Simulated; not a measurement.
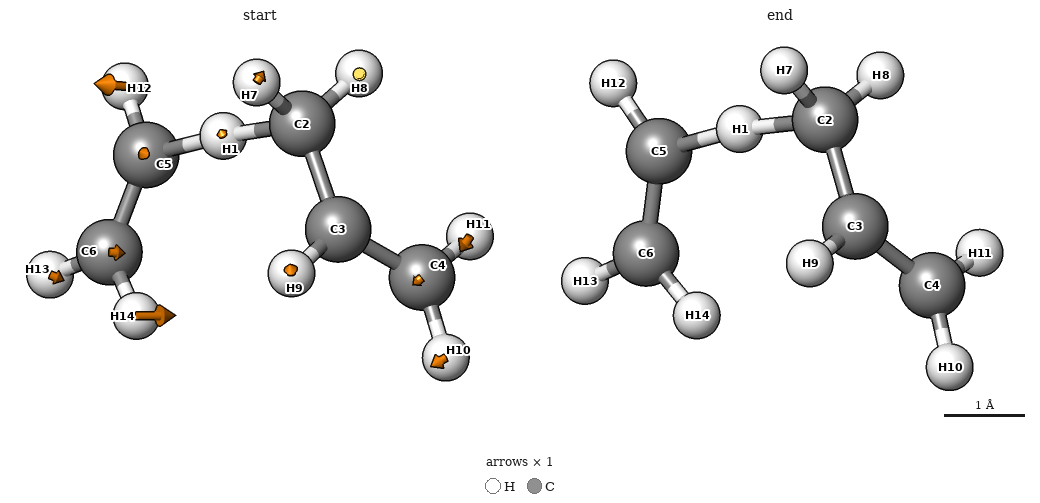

The structure of C$_{5}$H$_{9}$ (multiplicity 2) before (left) and after (right) a constrained relaxation, at one scale. The orange arrows give the displacements, at their true length.

The picture is a ball-and-stick view, seen at a tilt.

The reaction that was planned forms H1–C5 and breaks H1–C2 (atoms numbered from 1 in input order).

Method: UKS PBE0-D4/def2-SVP. Settings: held fixed: the distance between atoms 1 (H) and 5 (C), the distance between atoms 1 (H) and 2 (C), counting from 1; force threshold 0.08 eV/Å; at most 120 steps.

> Summarise the run.

The largest move after the best rigid fit is that of H14, 0.57 Å. Largest moves by element: H 0.57 Å, C 0.22 Å. Near-neighbour distances that change, for instance: C5–H12 1.075 → 1.096 Å, C5–C6 1.305 → 1.323 Å, C4–H10 1.076 → 1.092 Å, C2–H7 1.081 → 1.095 Å. Among the angles between lasting bonds that change: C2–H1–C5 176.4° → 173.0°, H1–C2–H7 100.0° → 97.3°, H1–C2–H8 100.9° → 98.3°. The optimiser took 9 steps.

The PBE0-D4/def2-SVP run behind this (14 atoms in its input) took 44 s of wall time on one NVIDIA H100 GPU, with 2 threads (processor not recorded). The GPU was shared, so the time is rough. The program was a development build.
